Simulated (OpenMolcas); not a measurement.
C6H12: single-point calculation (part 1 of 3)

C6H12 (cis-4-Methyl-2-pentene), computed with CASSCF/ANO-R1, sfX2C (OpenMolcas 26.06).

The geometry comes from this level: GFN2-xTB.

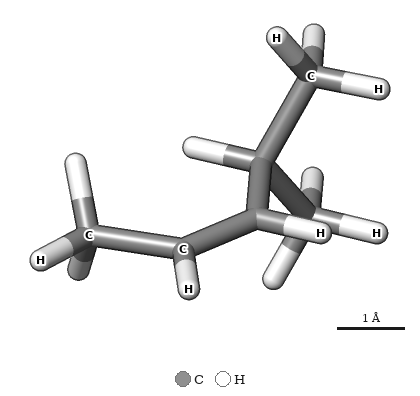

Fig. 1: The input geometry (stick view, seen at a tilt).

**Input**
```
* C6H12 CASSCF

&GATEWAY
 Coord
 18
 bohr
 C      2.27449326    -3.60353764    -1.86500851
 C      3.16449757    -1.33505371    -0.42010501
 C      1.69946850     0.46392776     0.51598972
 C     -1.12487837     0.60881307     0.31085995
 C     -1.86117236     2.90611532    -1.28497597
 C     -2.29558260     0.79901400     2.94678223
 H      1.48437987    -3.04410312    -3.68237702
 H      0.81305467    -4.61437105    -0.82821027
 H      3.83225120    -4.89429618    -2.21271811
 H      5.18756277    -1.19513839    -0.15762206
 H      2.55436170     2.02521949     1.52430978
 H     -1.84486403    -1.09180817    -0.61433107
 H     -3.90513793     3.02873965    -1.46824161
 H     -1.18026625     4.63589503    -0.40640450
 H     -1.04135248     2.76769288    -3.16483772
 H     -1.64152950     2.49865257     3.90118841
 H     -1.76906711    -0.82858821     4.08666503
 H     -4.34620001     0.87284560     2.81901784
 Basis
 ANO-R0
 Group
 NoSym

&SEWARD

&RASSCF
 FileOrb
 $CurrDir/step1.ScfOrb
 Spin
 1
 Nactel
 6 0 0
 Inactive
 21
 Ras2
 6
 OrbListing
 Nothing
>>> COPY $Project.RunFile RUNFIL1
>>> COPY $Project.RasOrb INPORB

&GATEWAY
 Coord
 18
 bohr
 C      2.27449326    -3.60353764    -1.86500851
 C      3.16449757    -1.33505371    -0.42010501
 C      1.69946850     0.46392776     0.51598972
 C     -1.12487837     0.60881307     0.31085995
 C     -1.86117236     2.90611532    -1.28497597
 C     -2.29558260     0.79901400     2.94678223
 H      1.48437987    -3.04410312    -3.68237702
 H      0.81305467    -4.61437105    -0.82821027
 H      3.83225120    -4.89429618    -2.21271811
 H      5.18756277    -1.19513839    -0.15762206
 H      2.55436170     2.02521949     1.52430978
 H     -1.84486403    -1.09180817    -0.61433107
 H     -3.90513793     3.02873965    -1.46824161
 H     -1.18026625     4.63589503    -0.40640450
 H     -1.04135248     2.76769288    -3.16483772
 H     -1.64152950     2.49865257     3.90118841
 H     -1.76906711    -0.82858821     4.08666503
 H     -4.34620001     0.87284560     2.81901784
 Basis
 ANO-R1
 Group
 NoSym
 RICD

&SEWARD
>>> COPY $Project.RunFile RUNFIL2

&EXPBAS

&RASSCF
 FileOrb
 $Project.ExpOrb
 Spin
 1
 Nactel
 6 0 0
 Inactive
 21
 Ras2
 6
 OrbListing
 Nothing
 OrbAppear
 Compact
```

Command:
```bash
export MOLCAS_MEM=1860
pymolcas step2.inp > step2.log
```

**Output**
```
--- Start Module: gateway ---

                                              &GATEWAY

                       available to each process: 1.9 GB of memory, 1 thread

++    Symmetry information:
      ---------------------

                    Character Table for C1

                             E
                    a        1  x, y, xy, Rz, z, xz, Ry, yz, Rx, I
--

++    Basis set information:
      ----------------------

      Basis set label: C.ANO-R...2S1P.

      Electronic valence basis set:
      ------------------
      Associated Effective Charge   6.000000 au
      Associated Actual Charge      6.000000 au
      Nuclear Model: Finite nucleus - Gaussian distribution
        Gaussian exponent, Xi/bohr**(-2):  6.80775E+08

      Shell  nPrim  nBasis  Cartesian Spherical Contaminant
         s      12       2        X
         p       7       1        X

      Basis set label: H.ANO-R...1S.

      Electronic valence basis set:
      ------------------
      Associated Effective Charge   1.000000 au
      Associated Actual Charge      1.000000 au
      Nuclear Model: Finite nucleus - Gaussian distribution
        Gaussian exponent, Xi/bohr**(-2):  2.12482E+09

      Shell  nPrim  nBasis  Cartesian Spherical Contaminant
         s       7       1        X
--

++    Molecular structure info:
      -------------------------

                    ************************************************
                    **** Cartesian Coordinates / bohr, angstrom ****
                    ************************************************

     Center  Label                x              y              z                     x              y              z
        1      C1               2.274493      -3.603538      -1.865009              1.203610      -1.906910      -0.986920
        2      C2               3.164498      -1.335054      -0.420105              1.674580      -0.706480      -0.222310
        3      C3               1.699469       0.463928       0.515990              0.899320       0.245500       0.273050
        4      C4              -1.124878       0.608813       0.310860             -0.595260       0.322170       0.164500
        5      C5              -1.861172       2.906115      -1.284976             -0.984890       1.537850      -0.679980
        6      C6              -2.295583       0.799014       2.946782             -1.214770       0.422820       1.559370
        7      H7               1.484380      -3.044103      -3.682377              0.785500      -1.610870      -1.948630
        8      H8               0.813055      -4.614371      -0.828210              0.430250      -2.441820      -0.438270
        9      H9               3.832251      -4.894296      -2.212718              2.027940      -2.589950      -1.170920
       10      H10              5.187563      -1.195138      -0.157622              2.745140      -0.632440      -0.083410
       11      H11              2.554362       2.025219       1.524310              1.351710       1.071700       0.806630
       12      H12             -1.844864      -1.091808      -0.614331             -0.976260      -0.577760      -0.325090
       13      H13             -3.905138       3.028740      -1.468242             -2.066510       1.602740      -0.776960
       14      H14             -1.180266       4.635895      -0.406405             -0.624570       2.453210      -0.215060
       15      H15             -1.041352       2.767693      -3.164838             -0.551060       1.464600      -1.674760
       16      H16             -1.641530       2.498653       3.901188             -0.868660       1.322230       2.064420
       17      H17             -1.769067      -0.828588       4.086665             -0.936150      -0.438470       2.162570
       18      H18             -4.346200       0.872846       2.819018             -2.299910       0.461890       1.491760

                    *************************************************
                    **** InterNuclear Distances / bohr, angstrom ****
                    *************************************************

     Atom centers         bohr        angstrom
   10 H10       2 C2      2.044815        1.082069
   11 H11       3 C3      2.045772        1.082576
    9 H9        1 C1      2.052698        1.086241
   15 H15       5 C5      2.055516        1.087732
   17 H17       6 C6      2.055636        1.087796
   13 H13       5 C5      2.055825        1.087896
   18 H18       6 C6      2.055920        1.087946
   16 H16       6 C6      2.056076        1.088028
   14 H14       5 C5      2.056127        1.088056
    8 H8        1 C1      2.057313        1.088683
    7 H7        1 C1      2.059144        1.089652
   12 H12       4 C4      2.065544        1.093039
    3 C3        2 C2      2.501783        1.323887
    2 C2        1 C1      2.832997        1.499158
    4 C4        3 C3      2.835490        1.500477
    6 C6        4 C4      2.890469        1.529570
    5 C5        4 C4      2.892476        1.530633
    8 H8        7 H7      3.326062        1.760076
    9 H9        7 H7      3.331008        1.762693
    9 H9        8 H8      3.333282        1.763897
   15 H15      14 H14     3.334431        1.764505
   17 H17      16 H16     3.334846        1.764725
   18 H18      16 H16     3.336103        1.765390
   14 H14      13 H13     3.336971        1.765849
   18 H18      17 H17     3.338176        1.766487
   15 H15      13 H13     3.338840        1.766838
   10 H10       3 C3      3.920849        2.074824
   11 H11       2 C2      3.929943        2.079636
   12 H12       3 C3      4.032398        2.133853
    9 H9        2 C2      4.040738        2.138266
    7 H7        2 C2      4.047970        2.142094
   12 H12       5 C5      4.053816        2.145187
    8 H8        2 C2      4.055830        2.146253
   12 H12       6 C6      4.057078        2.146913
   16 H16       4 C4      4.090095        2.164385
   14 H14       4 C4      4.090834        2.164776
   18 H18       4 C4      4.091147        2.164942
   17 H17       4 C4      4.091186        2.164963
   15 H15       4 C4      4.092458        2.165636
   13 H13       4 C4      4.092810        2.165822
   11 H11       4 C4      4.124982        2.182846
   10 H10       1 C1      4.147473        2.194748
   12 H12       8 H8      4.418000        2.337905
   10 H10       9 H9      4.443429        2.351361
   11 H11      10 H10     4.487020        2.374429
    5 C5        3 C3      4.678239        2.475618
   18 H18      12 H12     4.680217        2.476664
   13 H13      12 H12     4.685382        2.479397
    6 C6        3 C3      4.688440        2.481016
   15 H15      12 H12     4.695366        2.484681
   17 H17      12 H12     4.708970        2.491879
    6 C6        5 C5      4.747248        2.512136
    3 C3        1 C1      4.748061        2.512566
    4 C4        2 C2      4.765677        2.521887
   18 H18      13 H13     4.819026        2.550119
   16 H16      14 H14     4.830727        2.556311
   16 H16      11 H11     4.845533        2.564146
   12 H12       7 H7      4.930337        2.609022
   14 H14      11 H11     4.948811        2.618798
   12 H12       1 C1      4.984183        2.637516
   12 H12       2 C2      5.019023        2.655953
   15 H15       3 C3      5.134971        2.717309
   17 H17       3 C3      5.143059        2.721590
   14 H14       3 C3      5.152572        2.726623
   16 H16       3 C3      5.173195        2.737537
   11 H11       6 C6      5.200862        2.752178
   13 H13       6 C6      5.201421        2.752473
   16 H16       5 C5      5.206781        2.755310
   18 H18       5 C5      5.210788        2.757430
   14 H14       6 C6      5.216268        2.760330
   11 H11       5 C5      5.307071        2.808381
    8 H8        3 C3      5.327450        2.819165
   10 H10       7 H7      5.436555        2.876901
    7 H7        3 C3      5.475292        2.897400
   10 H10       8 H8      5.592599        2.959476
--

            Nuclear Potential Energy            239.02554192 au

--- Stop Module: gateway /rc=_RC_ALL_IS_WELL_ ---

--- Start Module: seward ---

                                              &SEWARD

                       available to each process: 1.9 GB of memory, 1 thread

               SEWARD will generate:
                  Multipole Moment integrals up to order  2
                  Kinetic Energy integrals
                  Nuclear Attraction integrals (finite nuclei - Gaussian type)
                  One-Electron Hamiltonian integrals
                  Velocity integrals
                  Relativistic X2C integrals
                  Orbital angular momentum around (  0.2427  -0.0210   0.0266 )
                  Velocity quadrupole around (  0.2427  -0.0210   0.0266 )
                  Atomic mean-field integrals
                  Two-Electron Repulsion integrals

                   Integrals are discarded if absolute value <: 1.00E-14
                   Integral cutoff threshold is set to       <: 1.00E-16

            Nuclear Potential Energy            239.02554192 au

      Basis set specifications :
      Symmetry species         a
      Basis functions           42

--- Stop Module: seward /rc=_RC_ALL_IS_WELL_ ---
--- Module seward spent 4 seconds ---

--- Start Module: rasscf ---

                                              &RASSCF

                       available to each process: 1.9 GB of memory, 1 thread

      Header of the ONEINT file:
      --------------------------

      OrdInt status: non-squared

      Cartesian coordinates in angstrom:
      -----------------------------------------------------
      No.  Label        X            Y            Z
      -----------------------------------------------------
       1   C1         1.20361000  -1.90691000  -0.98692000
       2   C2         1.67458000  -0.70648000  -0.22231000
       3   C3         0.89932000   0.24550000   0.27305000
       4   C4        -0.59526000   0.32217000   0.16450000
       5   C5        -0.98489000   1.53785000  -0.67998000
       6   C6        -1.21477000   0.42282000   1.55937000
       7   H7         0.78550000  -1.61087000  -1.94863000
       8   H8         0.43025000  -2.44182000  -0.43827000
       9   H9         2.02794000  -2.58995000  -1.17092000
      10   H10        2.74514000  -0.63244000  -0.08341000
      11   H11        1.35171000   1.07170000   0.80663000
      12   H12       -0.97626000  -0.57776000  -0.32509000
      13   H13       -2.06651000   1.60274000  -0.77696000
      14   H14       -0.62457000   2.45321000  -0.21506000
      15   H15       -0.55106000   1.46460000  -1.67476000
      16   H16       -0.86866000   1.32223000   2.06442000
      17   H17       -0.93615000  -0.43847000   2.16257000
      18   H18       -2.29991000   0.46189000   1.49176000
      -----------------------------------------------------
      Nuclear repulsion energy =  239.02554192

++    Wave function specifications:
      -----------------------------

      Number of closed shell electrons          42
      Number of electrons in active shells       6
      Max number of holes in RAS1 space          0
      Max nr of electrons in RAS3 space          0
      Number of inactive orbitals               21
      Number of active orbitals                  6
      Number of secondary orbitals              15
      Spin quantum number                      0.0
      State symmetry                             1
--

++    Orbital specifications:
      -----------------------

      Symmetry species                           1
                                                 a
      Frozen orbitals                            0
      Inactive orbitals                         21
      Active orbitals                            6
      RAS1 orbitals                              0
      RAS2 orbitals                              6
      RAS3 orbitals                              0
      Secondary orbitals                        15
      Deleted orbitals                           0
      Number of basis functions                 42
--

++    CI expansion specifications:
      ----------------------------

      Number of CSFs                           175
      Number of spin combinations              210
      Number of determinants                   400
      Number of root(s) required                 1
      Root chosen for geometry opt.              1
      CI root used                               1

      highest root included in the CI            1
      max. size of the explicit Hamiltonian    175
--

++    Optimization specifications:
      ----------------------------

      RASSCF algorithm: Conventional
      Maximum number of macro iterations       200
      Maximum number of SX iterations          100
      Threshold for RASSCF energy            1.000E-08
      Threshold for max MO rotation          1.000E-01
      Threshold for max BLB element          1.000E-04
      Level shift parameter                  5.000E-01
      Make Quasi-Newton update
--

      The MO-coefficients are taken from the file:
      step1.ScfOrb
      Title: SCF orbitals

      Total molecular charge    0.00

      ************************************************************************************************************************
      *                                            Wave function control section                                             *
      ************************************************************************************************************************

                                         RASSCF iterations: Energy and convergence statistics
                                         ----------------------------------------------------
```

Cost: the OpenMolcas run behind this (18 atoms in its input) took 31 s (wall time) on one thread of Arm Neoverse V1. The host was shared, so the time is rough.
